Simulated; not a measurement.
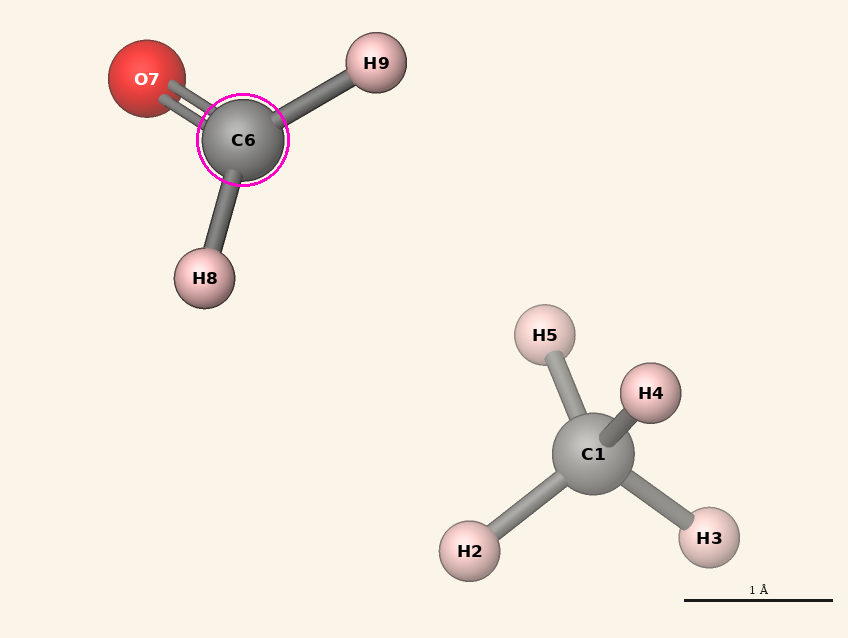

Orthographic view. Depth is shown by fading: the farther an atom, the more it takes the colour of the background. Computed geometry: PBE0-D4/def2-TZVP optimisation. No frequency run is at hand to confirm it as a minimum.

Question: Name the neighbours of the circled atom.

Answer: The circled atom is C6; it is bonded to O7, H8, H9.

Question: Of C1 and H4, which is nearer the viewer?

Answer: H4; the bond to C1 points away from the viewer, so it looks shorter than its 1.09 Å.

Question: Which two atoms are farthest apart in space?

Answer: H3 and O7, 5.01 Å.

Run time: the PBE0-D4/def2-TZVP relaxation behind this (9 atoms in its input) took 49 s (wall time) on 2 threads (processor not recorded). The program was a development build.
